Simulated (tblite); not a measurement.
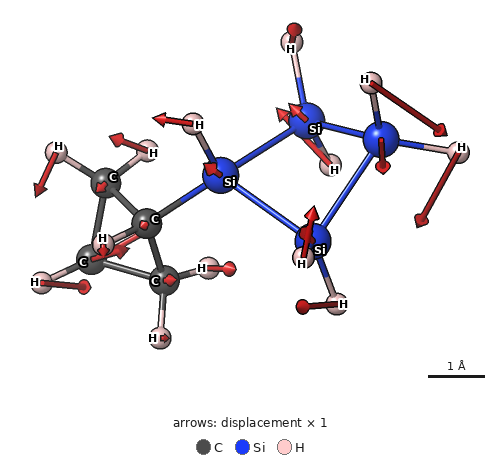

A relaxation of C$_{4}$H$_{14}$Si$_{4}$. The starting structure is drawn; red arrows show the displacements, at their true length. The two geometries are superimposed by the best rigid fit.

Style: ball-and-stick. Shown at a tilt.

These are results of GFN2-xTB geometry optimisation, gas phase (tblite), not measurements. 

> Atoms of which element are displaced furthest, and by how much?

Hydrogen: up to 2.12 Å, against 0.99 Å for silicon.

> What did the optimiser do to the structure, and how much energy did it gain?

After 140 geometry steps the energy has fallen by 146.3 kJ/mol. The atom that moves furthest after the best rigid fit is an H atom (2.12 Å). Largest moves by element: H 2.12 Å, Si 0.99 Å, C 0.80 Å. Near-neighbour distances that change, for instance: Si–Si 3.042 → 3.347 Å, Si–Si 3.021 → 3.323 Å, Si–Si 2.230 → 2.368 Å, Si–Si 2.245 → 2.356 Å. Among the angles between lasting bonds that change: H–Si–H 114.8° → 103.1°, Si–Si–H 109.1° → 119.9°, H–Si–H 113.1° → 102.7°. Among other motions, torsion angles change about Si–Si by about 45°, Si–Si by about 45°, Si–Si by about 40°. The run took 1.7 s on 1 thread of Intel(R) Xeon(R) 6975P-C, with other jobs on the host.
